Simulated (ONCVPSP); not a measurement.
# Pseudopotential generation for Gd: ONCV, PBE

Do these settings give a usable potential? It is generated, then checked for transferability, scattering, ghosts and hardness.

Method: ONCVPSP 4.0.1, PBE, scalar-relativistic.

**1. Settings**

Typed settings, in words:

```json
{
  "element": "gadolinium (Gd, Z = 64)",
  "type": "optimised norm-conserving Vanderbilt (ONCV)",
  "frozen core": "[Kr] 4d10",
  "valence charge": "18",
  "reference configuration": "4f7 5s2 5p6 5d1 6s2",
  "partial waves": "5s+6s: rc 1.90 bohr, ncon 4, nbas 7, qcut 6.6 1/bohr, 2 projectors; 5p: rc 1.45 bohr, ncon 4, nbas 7, qcut 4.5 1/bohr, 2 projectors, debl 3.5 Ha; 5d: rc 3.30 bohr, ncon 3, nbas 7, qcut 4.2 1/bohr, 2 projectors, debl 2.6 Ha; 4f: rc 0.95 bohr, ncon 4, nbas 9, qcut 16.4 1/bohr, 2 projectors, debl 1.6 Ha",
  "local potential": "polynomial inside 0.90 bohr (lpopt 5, dvloc0 4 Ha)",
  "core correction": "Teter function, fcfact 3.25, rcfact 1.05"
}
```

An earlier all-electron run gives the scale for the radii.

All-electron outer shells of the reference configuration (PBE, scalar-relativistic, ld1.x):

| shell | level (eV) | outermost node (bohr) | outermost maximum (bohr) |
| --- | --- | --- | --- |
| 4d | -147.72 | 0.27 | 0.56 |
| 5s | -49.74 | 0.65 | 1.20 |
| 5p | -27.26 | 0.70 | 1.35 |
| 4f | -8.70 | – | 0.56 |
| 6s | -4.13 | 1.60 | 3.37 |
| 5d | -2.53 | 0.79 | 1.95 |
| 6p | -1.33 | 1.93 | 4.55 |

**2. Generation**

Input file Gd.dat:

```
# ATOM AND REFERENCE CONFIGURATION
# atsym  z   nc   nv     iexc    psfile
  Gd 64.00    9    5        4      upf
#
#   n    l    f
    1    0    2.00
    2    0    2.00
    2    1    6.00
    3    0    2.00
    3    1    6.00
    3    2   10.00
    4    0    2.00
    4    1    6.00
    4    2   10.00
    4    3    7.00
    5    0    2.00
    5    1    6.00
    5    2    1.00
    6    0    2.00
#
# PSEUDOPOTENTIAL AND OPTIMIZATION
# lmax
    3
#
#   l,   rc,      ep,       ncon, nbas, qcut
    0    1.90    0.00    4    7    6.60
    1    1.45    0.00    4    7    4.50
    2    3.30    0.00    3    7    4.20
    3    0.95    0.00    4    9   16.40
#
# LOCAL POTENTIAL
# lloc, lpopt,  rc(5),   dvloc0
    4    5    0.90    4.00
#
# VANDERBILT-KLEINMAN-BYLANDER PROJECTORs
# l, nproj, debl
    0    2    3.90
    1    2    3.50
    2    2    2.60
    3    2    1.60
#
# MODEL CORE CHARGE
# icmod, fcfact, rcfact
    3    3.25    1.05
#
# LOG DERIVATIVE ANALYSIS
# epsh1, epsh2, depsh
   -3.00    5.00    0.02
#
# OUTPUT GRID
# rlmax, drl
    6.00    0.01
#
# TEST CONFIGURATIONS
# ncnf
    4
# nvcnf
#   n    l    f
    5
    4    3    7.00
    5    0    2.00
    5    1    6.00
    5    2    1.00
    6    0    1.00
#
    5
    4    3    7.00
    5    0    2.00
    5    1    6.00
    5    2    1.00
    6    0    0.00
#
    5
    4    3    7.00
    5    0    2.00
    5    1    6.00
    5    2    0.00
    6    0    0.00
#
    6
    4    3    7.00
    5    0    2.00
    5    1    6.00
    5    2    1.00
    6    0    0.00
    6    1    2.00
#
```

Run with:

```
$ oncvpsp.x < Gd.dat > Gd.out
```

What the program wrote to Gd.out (without the consistency checks and plot data):

```text
ONCVPSP  (Optimized Norm-Conservinng Vanderbilt PSeudopotential)
scalar-relativistic version 4.0.1

#   n    l    f        energy (Ha)
    1    0    2.00    -1.8413233E+03
    2    0    2.00    -3.0402608E+02
    2    1    6.00    -2.7053147E+02
    3    0    2.00    -6.7400484E+01
    3    1    6.00    -5.7025972E+01
    3    2   10.00    -4.3338484E+01
    4    0    2.00    -1.3576592E+01
    4    1    6.00    -1.0157242E+01
    4    2   10.00    -5.4285288E+00
    4    3    7.00    -3.1960196E-01
    5    0    2.00    -1.8279399E+00
    5    1    6.00    -1.0019534E+00
    5    2    1.00    -9.3085780E-02
    6    0    2.00    -1.5162985E-01

Reference configufation results
  iterations    33
  all-electron total energy (Ha)   -1.12711197D+04

Begin loop to  construct optimized pseudo wave functions
and semi-local pseudopoentials for all angular momenta

Calculating optimized projector #   1

 for l=   0

    Fraction of norm inside rc  0.897335
    Optimizing pswf for qcut=   6.60 a_B^-1,  ecut=  21.79 Ha
    Residual kinetic energy error=  1.94D-06 Ha

    Energy error per electron        Cutoff
         Ha          eV             Ha
         0.01000     0.27211       11.99
         0.00100     0.02721       15.47
         0.00010     0.00272       18.04
         0.00001     0.00027       20.12

Calculating optimized projector #   2

 for l=   0

    Fraction of norm inside rc  0.043321
    Optimizing pswf for qcut=   6.60 a_B^-1,  ecut=  21.79 Ha
    Residual kinetic energy error=  1.36D-06 Ha

    Energy error per electron        Cutoff
         Ha          eV             Ha
         0.01000     0.27211        9.01
         0.00100     0.02721       13.64
         0.00010     0.00272       17.06
         0.00001     0.00027       19.62

   Wellstate for l =  1  n =  7
     eigenvalue =   2.4980
     asymptotic potential =   2.9980
     half-point radius =  3.1914

Calculating optimized projector #   1

 for l=   1

    Fraction of norm inside rc  0.457492
    Optimizing pswf for qcut=   4.51 a_B^-1,  ecut=  10.15 Ha
    Residual kinetic energy error=  2.23D-02 Ha

    Energy error per electron        Cutoff
         Ha          eV             Ha
         0.01000     0.27211       14.35
         0.00100     0.02721       58.16
         0.00010     0.00272       70.42
         0.00001     0.00027       92.33

Calculating optimized projector #   2

 for l=   1

    Fraction of norm inside rc  0.075427
    Optimizing pswf for qcut=   4.51 a_B^-1,  ecut=  10.15 Ha
    Residual kinetic energy error=  2.31D-02 Ha

    Energy error per electron        Cutoff
         Ha          eV             Ha
         0.01000     0.27211       13.18
         0.00100     0.02721       35.80
         0.00010     0.00272       89.91
         0.00001     0.00027      105.66

   Wellstate for l =  2  n =  8
     eigenvalue =   2.5069
     asymptotic potential =   3.0069
     half-point radius =  5.1475

Calculating optimized projector #   1

 for l=   2

    Fraction of norm inside rc  0.705876
    Optimizing pswf for qcut=   4.20 a_B^-1,  ecut=   8.82 Ha
    Residual kinetic energy error=  1.80D-06 Ha

    Energy error per electron        Cutoff
         Ha          eV             Ha
         0.01000     0.27211        4.70
         0.00100     0.02721        6.14
         0.00010     0.00272        7.14
         0.00001     0.00027        8.38

Calculating optimized projector #   2

 for l=   2

    Fraction of norm inside rc  0.237537
    Optimizing pswf for qcut=   4.20 a_B^-1,  ecut=   8.82 Ha
    Residual kinetic energy error=  6.65D-04 Ha

    Energy error per electron        Cutoff
         Ha          eV             Ha
         0.01000     0.27211        6.60
         0.00100     0.02721        8.80
         0.00010     0.00272       21.53
         0.00001     0.00027       37.60

   Wellstate for l =  3  n =  5
     eigenvalue =   1.2804
     asymptotic potential =   1.7804
     half-point radius =  2.9573

Calculating optimized projector #   1

 for l=   3

    Fraction of norm inside rc  0.674663
    Optimizing pswf for qcut=  16.42 a_B^-1,  ecut= 134.78 Ha
    Residual kinetic energy error=  1.24D-04 Ha

    Energy error per electron        Cutoff
         Ha          eV             Ha
         0.01000     0.27211      108.37
         0.00100     0.02721      122.12
         0.00010     0.00272      140.59
         0.00001     0.00027      382.84

Calculating optimized projector #   2

 for l=   3

    Fraction of norm inside rc  0.075200
    Optimizing pswf for qcut=  16.42 a_B^-1,  ecut= 134.78 Ha
    Residual kinetic energy error=  4.10D-05 Ha

    Energy error per electron        Cutoff
         Ha          eV             Ha
         0.01000     0.27211       97.96
         0.00100     0.02721      115.98
         0.00010     0.00272      130.18
         0.00001     0.00027      172.95

Construct Vanderbilt / Kleinmman-Bylander projectors

B matrix Hermiticity error, ll=   0
   1   2    1.4157E-04

  Orthonormal projector coefficients  1.5013E+01  1.3340E+00

B matrix Hermiticity error, ll=   1
   1   2   -4.3224E-04

  Orthonormal projector coefficients  1.4431E+01  2.4291E+00

B matrix Hermiticity error, ll=   2
   1   2    1.0194E-04

  Orthonormal projector coefficients  5.3834E+00 -6.8737E-01

B matrix Hermiticity error, ll=   3
   1   2    3.7865E-04

  Orthonormal projector coefficients -2.6360E+01 -8.0358E+00

Model core correction analysis
  based on d2Exc/dn_idn_j

d2excae - all-electron derivatives

   -2.028839D-02   -1.249231D-02   -9.323700D-03   -3.097330D-03
   -1.122246D-03
   -1.249207D-02   -2.638870D-02   -2.308541D-02   -8.373867D-03
   -1.541151D-03
   -9.323499D-03   -2.308537D-02   -2.337517D-02   -1.201056D-02
   -2.613020D-03
   -3.097225D-03   -8.373707D-03   -1.201047D-02   -1.758520D-02
   -1.526886D-02
   -1.122118D-03   -1.540827D-03   -2.612287D-03   -1.526488D-02
   -2.500816D-02

d2excps - pseudofunction derivatives with no core correction

   -5.085089D-02   -1.877913D-02   -1.221393D-02   -2.998654D-03
   -1.709468D-03
   -1.877916D-02   -2.825169D-02   -2.419227D-02   -8.142482D-03
   -1.751048D-03
   -1.221397D-02   -2.419229D-02   -2.417636D-02   -1.201213D-02
   -2.727377D-03
   -2.998557D-03   -8.142266D-03   -1.201201D-02   -1.852681D-02
   -1.543068D-02
   -1.709384D-03   -1.750749D-03   -2.726652D-03   -1.542672D-02
   -2.501186D-02

rms 2nd derivative error    6.444404E-03

rmatch, rhocmatch    0.9261   10.9243

Teter function model core charge with specified parameters

d2excps - pseudofunction derivatives with core correction

   -4.238324D-02   -1.739908D-02   -1.160138D-02   -2.957645D-03
   -1.575493D-03
   -1.739892D-02   -2.775714D-02   -2.406766D-02   -8.152714D-03
   -1.691091D-03
   -1.160126D-02   -2.406766D-02   -2.422814D-02   -1.204192D-02
   -2.701203D-03
   -2.957535D-03   -8.152498D-03   -1.204180D-02   -1.853553D-02
   -1.542820D-02
   -1.575389D-03   -1.690786D-03   -2.700478D-03   -1.542424D-02
   -2.500600D-02

rms 2nd derivative error    4.702364E-03

Pseudoatom total energy -109.502545

Diagnostic tests using Vanderbilt-Kleinman-Bylander pseudopotentials
  1 or more projectors used as specified by nproj input data

   l    rcore       rmatch      e in        delta e   norm test  slope test

   0   1.9098622   1.9678498  -1.8279399   0.0000003   1.0001381   1.0001388
   0   1.9098622   1.9678498  -0.1516298   0.0000025   1.0000383   1.0000321

   1   1.4504238   1.4944619  -1.0019534  -0.0000093   1.0000871   1.0001258
   1   1.4504238   1.4944619   2.4980466  -0.0000057   1.0006877   1.0006877

   2   3.3114353   3.4119776  -0.0930858  -0.0000077   0.9999949   0.9999319
   2   3.3114353   3.4119776   2.5069142   0.0000786   0.9998784   0.9998784

   3   0.9541931   0.9831645  -0.3196020   0.0000609   1.0003235   1.0002424
   3   0.9541931   0.9831645   1.2803980  -0.0000190   1.0006165   1.0006165

 Testing for bound ghosts
   n   l    E NL Schr. Eq   E Basis Diag.   E Cutoff

       0                       -8.824380     52.03  WARNING - GHOST(-)
   1   0       -1.827940       -1.827925     52.03
   2   0       -0.151627       -0.089728     52.03

   2   1       -1.001963       -1.000027    105.17

   3   2       -0.093093       -0.092623     23.54

   4   3       -0.319541       -0.307008    541.80

 Testing for highly-localized positive-energy ghosts
       l    <radius>/rc     E Basis Diag.   E Cutoff

       1        0.847721        4.559008    105.17  WARNING - GHOST(+)

       2        0.415126        3.367685     23.54  WARNING - GHOST(+)

Test configuration 0

   n   l     f        eae           eps        diff
   1   0  2.0000-1841.32329295
   2   0  2.0000 -304.02607810
   2   1  6.0000 -270.53147182
   3   0  2.0000  -67.40048395
   3   1  6.0000  -57.02597185
   3   2 10.0000  -43.33848399
   4   0  2.0000  -13.57659179
   4   1  6.0000  -10.15724169
   4   2 10.0000   -5.42852876
   4   3  7.0000   -0.31960196   -0.31954105    6.09D-05
   5   0  2.0000   -1.82793988   -1.82793957    3.10D-07
   5   1  6.0000   -1.00195343   -1.00196270   -9.27D-06
   5   2  1.0000   -0.09308578   -0.09309345   -7.67D-06
   6   0  2.0000   -0.15162985   -0.15162739    2.46D-06

    Total energies and differences
      AE_ref= -1.12711197D+04  AE_tst= -1.12711197D+04  dif=  0.00D+00
      PS_ref= -1.09502545D+02  PS_tst= -1.09502545D+02  dif=  6.39D-13
      PSP excitation error= -6.39D-13

Test configuration 1

   n   l     f        eae           eps        diff
   1   0  2.0000-1841.55764028
   2   0  2.0000 -304.25927841
   2   1  6.0000 -270.76474124
   3   0  2.0000  -67.63334664
   3   1  6.0000  -57.25884306
   3   2 10.0000  -43.57134549
   4   0  2.0000  -13.80953925
   4   1  6.0000  -10.39020297
   4   2 10.0000   -5.66145858
   4   3  7.0000   -0.55235424   -0.55341622   -1.06D-03
   5   0  2.0000   -2.06090639   -2.06146260   -5.56D-04
   5   1  6.0000   -1.23463532   -1.23503046   -3.95D-04
   5   2  1.0000   -0.30882791   -0.30897513   -1.47D-04
   6   0  1.0000   -0.34088189   -0.34094514   -6.32D-05

    Total energies and differences
      AE_ref= -1.12711197D+04  AE_tst= -1.12708755D+04  dif=  2.44D-01
      PS_ref= -1.09502545D+02  PS_tst= -1.09258247D+02  dif=  2.44D-01
      PSP excitation error= -8.16D-05

Test configuration 2

   n   l     f        eae           eps        diff
   1   0  2.0000-1841.83372001
   2   0  2.0000 -304.53364645
   2   1  6.0000 -271.03922720
   3   0  2.0000  -67.90680933
   3   1  6.0000  -57.53232382
   3   2 10.0000  -43.84486862
   4   0  2.0000  -14.08317225
   4   1  6.0000  -10.66389317
   4   2 10.0000   -5.93516214
   4   3  7.0000   -0.82556784   -0.82807671   -2.51D-03
   5   0  2.0000   -2.33421192   -2.33555115   -1.34D-03
   5   1  6.0000   -1.50610298   -1.50710375   -1.00D-03
   5   2  1.0000   -0.55777293   -0.55795635   -1.83D-04

    Total energies and differences
      AE_ref= -1.12711197D+04  AE_tst= -1.12704308D+04  dif=  6.89D-01
      PS_ref= -1.09502545D+02  PS_tst= -1.08813268D+02  dif=  6.89D-01
      PSP excitation error= -3.98D-04

Test configuration 3

psatom: WARNING lschvkbb convergence error n,l,iter=   3   2   4
ea(ii),et,emin,emax -1.010345E-01 -1.111379E-01 -1.111379E-01 -1.111379E-01
run_config: WARNING for fully non-local PS atom, stg. 1
 WARNING no output for configuration 4

Test configuration 4

   n   l     f        eae           eps        diff
   1   0  2.0000-1841.41594009
   2   0  2.0000 -304.11778720
   2   1  6.0000 -270.62317328
   3   0  2.0000  -67.49196326
   3   1  6.0000  -57.11745125
   3   2 10.0000  -43.42997379
   4   0  2.0000  -13.66839516
   4   1  6.0000  -10.24907399
   4   2 10.0000   -5.52035947
   4   3  7.0000   -0.41129888   -0.41265525   -1.36D-03
   5   0  2.0000   -1.92056251   -1.92103111   -4.69D-04
   5   1  6.0000   -1.09338315   -1.09369285   -3.10D-04
   5   2  1.0000   -0.16435537   -0.16424738    1.08D-04
   6   1  2.0000   -0.08842133   -0.08844138   -2.01D-05

    Total energies and differences
      AE_ref= -1.12711197D+04  AE_tst= -1.12709037D+04  dif=  2.16D-01
      PS_ref= -1.09502545D+02  PS_tst= -1.09286494D+02  dif=  2.16D-01
      PSP excitation error= -4.33D-05
```

Wall time 11 s (1 thread, shared host).

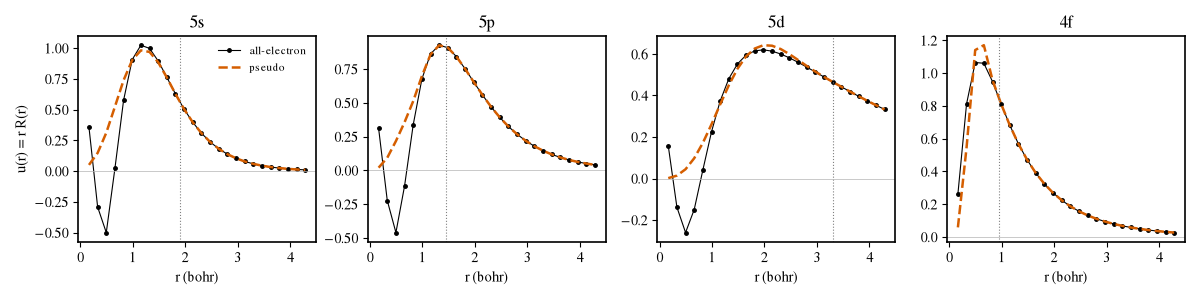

All-electron and pseudo partial waves (5s, 5p, 5d, 4f), with the matching radii dotted. The curves join 26 sampled radii, too few to resolve the innermost nodes.

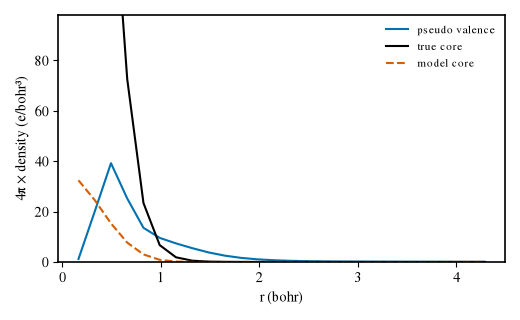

Valence density, true core and model core. The true core is left out near the nucleus, where the program caps it.

**3. The configuration tests of the same run**

1 test gave no usable energy difference (4f7 5s2 5p6 5d0 6s0).

The tests as a table, with energies relative to 4f7 5s2 5p6 5d1 6s2.

| valence configuration | charge | ΔE all-electron (eV) | error AE − PS (meV) |
| --- | --- | --- | --- |
| 4f7 5s2 5p6 5d1 6s1 | +1 | 6.645 | -2.2 |
| 4f7 5s2 5p6 5d1 6s0 | +2 | 18.745 | -11 |
| 4f7 5s2 5p6 5d1 6s0 6p2 | 0 | 5.878 | -1.2 |

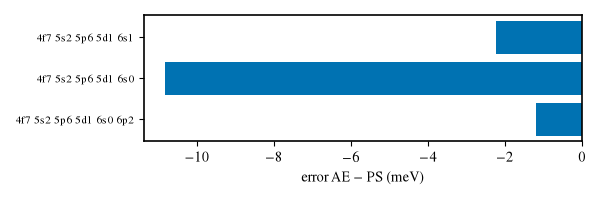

Error of the potential in each test configuration.

**4. Logarithmic derivatives**

Taken from the files of the generation run. The phase is arctan(r·R′/R) of the radial function R, unwrapped, with energies in Ha. A pole is an energy at which the radial function vanishes at the test radius. The pseudo phase is shifted by a multiple of π to meet the all-electron one at the reference energy. Levels narrower than the energy grid can be missing from the poles. The last column is the largest difference on the grid between −0.5 and +0.5 Ha.

| channel | radius (bohr) | reference (Ha) | poles AE | poles PS | window around the reference with phases within 0.05 rad (Ha) | largest difference near zero (rad) |
| --- | --- | --- | --- | --- | --- | --- |
| s | 1.93 | -0.15 | -1.27 | -1.27 | the whole range | 0.000 |
| p | 1.47 | -1.00 | 2.58 | 2.58, 4.50 | below 4.3 | 0.000 |
| d | 3.35 | -0.09 | 0.11, 2.07 | 0.12, 2.08, 3.39 | below 0.6 | 0.009 |
| f | 0.97 | -0.32 | 2.01 | 2.01 | the whole range | 0.000 |

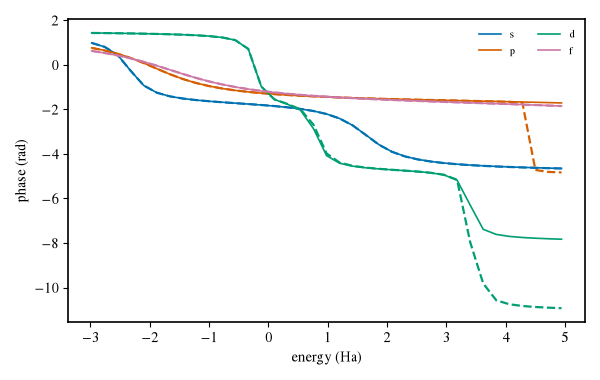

All-electron (solid) and pseudo (dashed) phases against energy.

**5. Convergence and ghost test**

Read off the output, the cutoffs (Ha) at which the residual kinetic energy of the hardest occupied pseudo-wave falls to 1 and 0.1 mHa per electron: 122 Ha and 141 Ha.

The program's own ghost test: GHOST(-) flagged for s at -240.1 eV; GHOST(+) flagged for p at 124.1 eV, d at 91.6 eV.

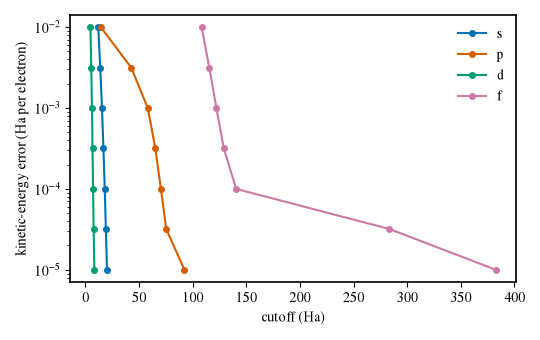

Convergence profile of the first projector's wave in each channel.

**6. Outcome**

| quantity | value |
| --- | --- |
| cutoffs for 1 and 0.1 mHa per electron, occupied waves | 122 Ha and 141 Ha |
| bound ghosts | s at -240.12 eV |
| GHOST(+) flags | p at 124 eV, d at 92 eV |
| largest test error (AE − PS) | -11 meV, for 4f7 5s2 5p6 5d1 6s0 (1 test unsolved) |
| largest phase difference near zero energy, channels read | 0.009 rad |
| rms error of d²Exc/dn², without and with the model core | 6.44 and 4.70 mHa |

What this shows: A bound ghost (s) makes it unfit for use: electrons can fall into a state that the atom doesn't have. By total energies transferability is good where solved: the largest error is 11 meV on 18.7 eV, for 4f7 5s2 5p6 5d1 6s0. Atomic tests can pass in spite of a ghost, since they solve only for the levels asked. Of the tests 1 gave no usable energy difference, which is a warning in itself. It counts as very hard, with 122 Ha needed at the looser tolerance. At the looser tolerance the 4f wave is the slowest; 5p needs 58 Ha. Near zero energy the phases of the channels with partial waves agree within 0.009 rad. The program also flags highly localised states, GHOST(+) (p, d). All of this concerns the isolated atom, not yet a solid.
